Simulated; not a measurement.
**Run report: B2O2, single-point calculation**

- system: B2O2 (diboron dioxide), multiplicity 3
- method: r2SCAN0/aug-cc-pVDZ, UKS

The run did not end well. The geometry is that of the parent species in another charge or spin state. The geometry comes from this level: PBE0-D4/def2-TZVP.

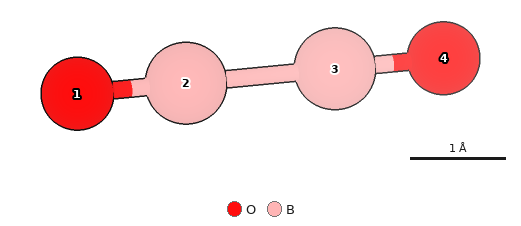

*The input geometry (ball-and-stick view, seen at a tilt; atoms are numbered from 1 in the order of the input).*

Input file
```yaml
crystal:
  periodic: [false, false, false]
  atoms:
    - {symbol: O, position_ang: [-0.743090, 0.459760, 1.817650]}
    - {symbol: B, position_ang: [-0.302300, 0.187070, 0.739120]}
    - {symbol: B, position_ang: [0.302150, -0.186920, -0.739220]}
    - {symbol: O, position_ang: [0.743230, -0.459920, -1.817550]}
basis:
  gaussian:
    orbitals: aug-cc-pVDZ
magnetization:
  spin_polarized: true
  initial_magnetization: 2
hamiltonian:
  xc: {name: r2SCAN0}
accuracy: high
output: {orbitals: {seedname: orbitals}}
```

Machine: 1 thread of Intel Xeon (Granite Rapids), 12 GiB of memory available, shared host.

Command:
```bash
dft run job.yaml --threads 1 --pin off --max-ram 3480MiB --events-out events.jsonl --progress --plain --runs-dir runs
```

The program's output
```
Functional definition: r2SCAN0
  name "r2SCAN0"
  parameter a = 0.25
  parameter k0 = 0.174
  parameter k1 = 0.065
  parameter a1 = 4.9479
  exchange = (1 - a)*r2scan_x(k0 = k0, k1 = k1, a1 = a1) + a*exact_x
  correlation = r2scan_c
1577 factors; integrals over basis functions are off by at most 2.7e-9 eV
mean field evaluation 1: about -5435.3062 eV, gradient 3.2e1 eV
mean field evaluation 2: about -5430.2155 eV, gradient 4.9e1 eV
mean field evaluation 4: about -5439.1581 eV, gradient 9.1e-1 eV
mean field evaluation 8: about -5439.3012 eV, gradient 4.1e-1 eV
mean field evaluation 16: about -5439.3021 eV, gradient 1.4e-3 eV
mean field evaluation 32: about -5439.6186 eV, gradient 2.7e-4 eV
mean field evaluation 64: about -5439.6186 eV, gradient 2.6e-2 eV
mean field evaluation 96: about -5439.5584 eV, gradient 2.7e0 eV
```

What the run reported

| quantity | value |
| --- | --- |
| outcome | stopped at the time limit |
| wall time | 3.4 min |
| peak memory | 0.48 GiB |

The run was cut off by its time limit, so the output is incomplete.
